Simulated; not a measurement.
```xyz
17

N    -0.2671    0.0038   -2.0494
H    -0.3590   -0.8412   -2.6119
H    -1.1307    0.1768   -1.5279
H    -0.0515    0.8006   -2.6472
H     0.4720   -0.1191   -1.3286
C     1.4604    0.2530    0.6166
C     0.9997   -1.0609    0.6811
C    -0.3519   -1.3142    0.8962
C    -1.2415   -0.2559    1.0465
C    -0.7818    1.0567    0.9821
C     0.5681    1.3116    0.7683
H     2.5181    0.4500    0.4815
H     1.6992   -1.8846    0.5935
H    -0.7053   -2.3359    0.9752
H    -2.2887   -0.4538    1.2466
H    -1.4712    1.8802    1.1305
H     0.9313    2.3328    0.7471
```

Geometry: PBE0-D4/def2-TZVP.

These are results of RKS PBE0-D4/def2-TZVPPD, not measurements.

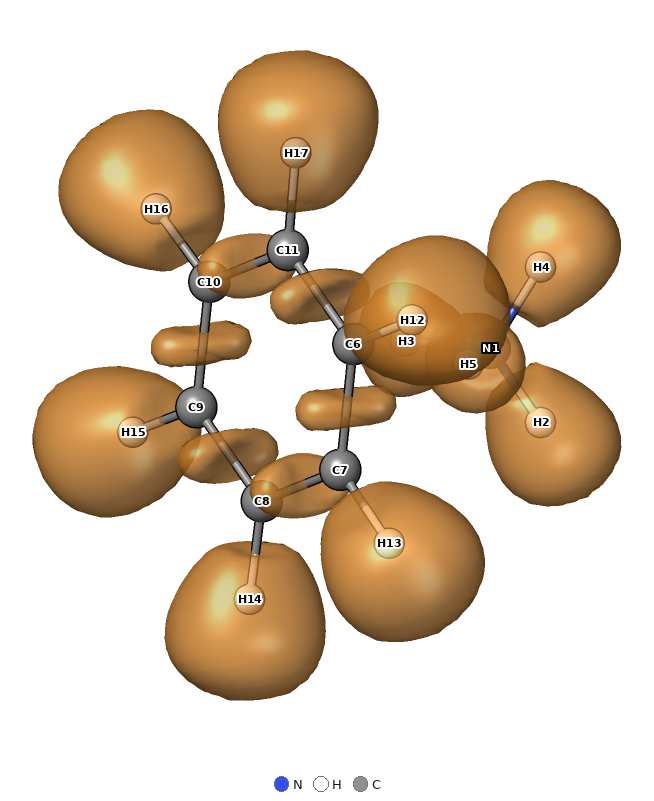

NH4···C6H6 (SMILES [NH4+].c1ccccc1) (charge +1). Isosurface of the electron localisation function at 0.85 (orange), seen at a tilt. Only the valence region is drawn (cores and ρ < 0.01 e/Å³ removed).

Q: Where are the electrons localised?

A: At this value the surface marks out six regions between bonded C–C atoms (shared pairs) and ten regions around hydrogen nuclei. Along the contacts the grid gives the following. C6···H5 (2.21 Å): the ELF dips to about 0.10 between them. C–C (1.39 Å): the ELF peaks at about 0.95 between the atoms, as expected for localised, covalent bonding.

Cost: the PBE0-D4/def2-TZVPPD run behind this (17 atoms in its input) needed 4 s of wall time on one NVIDIA H100 GPU, with 2 threads of AMD EPYC 7R13. Command: `dft run in.yaml --threads 2 --pin off --events-out ev --progress --plain --max-ram 22528MiB --backend cuda --devices 0, --max-vram 18GiB`. The host and GPU were shared, so the time is rough. The program was a development build.
